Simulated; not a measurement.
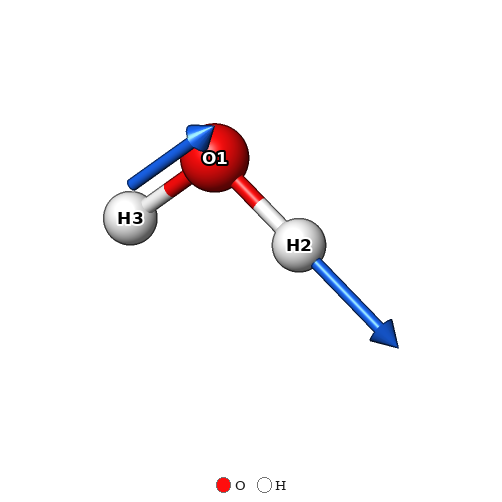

The arrows show one normal mode. Harmonic vibrations computed with RKS PBE0-D4/def2-TZVP at a stationary point of the same level.

### Describe the motion.

Mostly out-of-phase stretching of 2 O–H bonds.

### At what wavenumber does it lie?

3959 cm⁻¹; it is mode 3 of 3 counted from the lowest.

The PBE0-D4/def2-TZVP vibrational analysis behind this (3 atoms in its input) needed 0.45 s (wall time) on 8 threads of Intel Xeon at 2.6 GHz. The host was shared, so the time is rough. The program was a development build.
